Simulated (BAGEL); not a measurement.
# SO3 (sulfur trioxide): HF/6-31G(d) (density fitting with cc-pvqz-jkfit, spherical functions)

What is the energy change on altering one bond length of SO3 (sulfur trioxide) at HF/6-31G* (density fitting with cc-pvqz-jkfit, spherical functions)? 

The calculation is run with BAGEL 1.2.2.

4 further runs of the same task are left out: 3 that didn't finish, 1 set aside as unsound or not needed.

## Step 1: Starting point

The species is SO3 (4 atoms), meant as a singlet with charge 0. SMILES: `O=S(=O)=O`. The coordinates come from a PBE0-D4/def2-TZVP relaxation.

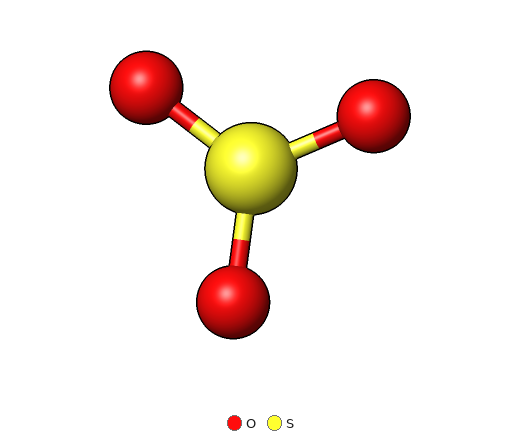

The structure, seen from a chosen angle (oxygen red, sulfur yellow).

## Step 2: The energy at HF/6-31G(d) (density fitting with cc-pvqz-jkfit, spherical functions)

job.json

```json
{ "bagel": [

{
  "title": "molecule",
  "basis": "6-31gs.json",
  "df_basis": "cc-pvqz-jkfit",
  "angstrom": true,
  "geometry": [
    { "atom": "O", "xyz": [      -1.121570,      -0.684610,       0.536720 ] },
    { "atom": "S", "xyz": [       0.000010,      -0.000030,      -0.000040 ] },
    { "atom": "O", "xyz": [       1.308940,      -0.327680,       0.440460 ] },
    { "atom": "O", "xyz": [      -0.187380,       1.012320,      -0.977150 ] }
  ]
},

{
  "title": "hf"
},

{
  "title": "print",
  "file": "orbitals.molden",
  "orbitals": true
}

]}
```

The basis set 6-31G* is read from a file made from the Basis Set Exchange's data (not shown).

Run with:

```
BAGEL_NUM_THREADS=1 BAGEL job.json > job.out
```

Log:

```text
* using 1 threads per process

  ===============================================================
  ===============================================================

  *** Geometry ***

  { "atom" : "O", "xyz" : [     -2.119460,     -1.293725,      1.014254 ] },
  { "atom" : "S", "xyz" : [      0.000019,     -0.000057,     -0.000076 ] },
  { "atom" : "O", "xyz" : [      2.473538,     -0.619225,      0.832349 ] },
  { "atom" : "O", "xyz" : [     -0.354097,      1.913008,     -1.846546 ] },

  Number of auxiliary basis functions:      466

  Since a DF basis is specified, we compute 2- and 3-index integrals:
    o Being stored without compression. Storage requirement is 0.013 GB

  Number of basis functions:       60
  Number of electrons      :       40

    * METHOD: MOLECULE                             0.18

  *** RHF ***

  === Nuclear Repulsion ===
   184.4889543587

      * DIIS with orbital gradients will be used.

  === RHF iteration (6-31gs.json) ===
      0       -621.62988038          0.03776891           0.04
      1       -621.79489348          0.02773488           0.03
      2       -621.97640027          0.00121670           0.03
      3       -621.97708473          0.00020599           0.04
      4       -621.97711052          0.00006737           0.03
      5       -621.97711328          0.00001781           0.03
      6       -621.97711349          0.00000403           0.04
      7       -621.97711350          0.00000109           0.03
      8       -621.97711350          0.00000039           0.04
      9       -621.97711350          0.00000006           0.03
     10       -621.97711350          0.00000003           0.03
     11       -621.97711350          0.00000001           0.04
     12       -621.97711350          0.00000000           0.03
    * SCF iteration converged.

    * Permanent dipole moment:
           (   -0.000046,     0.000090,     0.000118) a.u.

    * METHOD: HF                                   0.53

    * METHOD: PRINT                                0.01

  ===============================================================
```

Wall time 0.85 s (1 thread of Arm Neoverse V1, shared host); peak memory 0.081 GiB.

## Step 3: The distorted shape at the same level

calc.json

```json
{ "bagel" : [

{
  "title" : "molecule",
  "basis" : "6-31gs.json",
  "df_basis" : "cc-pvqz-jkfit",
  "angstrom" : true,
  "geometry" : [
    { "atom" : "O", "xyz" : [      -2.467478,      -1.506113,       1.180838 ] },
    { "atom" : "S", "xyz" : [       0.000010,      -0.000030,      -0.000040 ] },
    { "atom" : "O", "xyz" : [       1.308940,      -0.327680,       0.440460 ] },
    { "atom" : "O", "xyz" : [      -0.187380,       1.012320,      -0.977150 ] }
  ]
},

{ "title" : "hf" },

{ "title" : "print", "file" : "orbitals.molden", "orbitals" : true }

]}
```

The basis set 6-31G* is read from a file made from the Basis Set Exchange's data (not shown).

Run with:

```
BAGEL_NUM_THREADS=1 BAGEL calc.json > calc.out
```

Log:

```text
* using 1 threads per process

  ===============================================================
  ===============================================================

  *** Geometry ***

  { "atom" : "O", "xyz" : [     -4.662858,     -2.846141,      2.231460 ] },
  { "atom" : "S", "xyz" : [      0.000019,     -0.000057,     -0.000076 ] },
  { "atom" : "O", "xyz" : [      2.473538,     -0.619225,      0.832349 ] },
  { "atom" : "O", "xyz" : [     -0.354097,      1.913008,     -1.846546 ] },

  Number of auxiliary basis functions:      466

  Since a DF basis is specified, we compute 2- and 3-index integrals:
    o Being stored without compression. Storage requirement is 0.013 GB

  Number of basis functions:       60
  Number of electrons      :       40

    * METHOD: MOLECULE                             0.17

  *** RHF ***

  === Nuclear Repulsion ===
   147.7376012437

      * DIIS with orbital gradients will be used.

  === RHF iteration (6-31gs.json) ===
      0       -620.24111555          0.04709342           0.04
      1       -613.36219662          0.06373275           0.03
      2       -619.99089334          0.04404807           0.04
      3       -620.39545215          0.03382106           0.04
      4       -621.38495706          0.02198298           0.04
      5       -621.50495731          0.01976059           0.03
      6       -621.65130769          0.01774217           0.03
      7       -621.73737193          0.01214393           0.03
      8       -621.81975244          0.00166517           0.03
      9       -621.82137778          0.00089933           0.04
     10       -621.82193294          0.00026357           0.03
     11       -621.82197703          0.00004840           0.03
     12       -621.82197922          0.00001532           0.03
     13       -621.82197947          0.00000320           0.03
     14       -621.82197947          0.00000092           0.03
     15       -621.82197948          0.00000029           0.03
     16       -621.82197948          0.00000011           0.03
     17       -621.82197948          0.00000005           0.03
     18       -621.82197948          0.00000003           0.03
     19       -621.82197948          0.00000001           0.03
    * SCF iteration converged.

    * Permanent dipole moment:
           (    0.602524,     0.367859,    -0.288285) a.u.

    * METHOD: HF                                   0.77

    * METHOD: PRINT                                0.01

  ===============================================================
```

It took 1.1 s on 1 thread of Arm Neoverse V1, shared host; peak memory 0.081 GiB.

## Step 4: What came out

Level: HF/6-31G* (density fitting with cc-pvqz-jkfit, spherical functions).

```
                                                         quantity          value
                                        first shape: total energy  -621.97711 Eh
                                       first shape: dipole moment         0.00 D
                                         first shape: HOMO energy      -14.50 eV
                                         first shape: LUMO energy        1.62 eV
                                       first shape: HOMO–LUMO gap       16.13 eV
                                    distorted shape: total energy  -621.82198 Eh
                                   distorted shape: dipole moment         1.94 D
                                     distorted shape: HOMO energy      -13.47 eV
                                     distorted shape: LUMO energy       -0.42 eV
                                   distorted shape: HOMO–LUMO gap       13.04 eV
energy change with the O1–S2 bond stretched from 1.419 to 3.123 Å       4.221 eV
```

With the O1–S2 bond stretched from 1.419 to 3.123 Å the energy rises by 4.22 eV (407 kJ/mol). The first shape isn't relaxed at this level, so the change isn't measured from a minimum. A restricted reference can't describe the breaking bond well at this length.
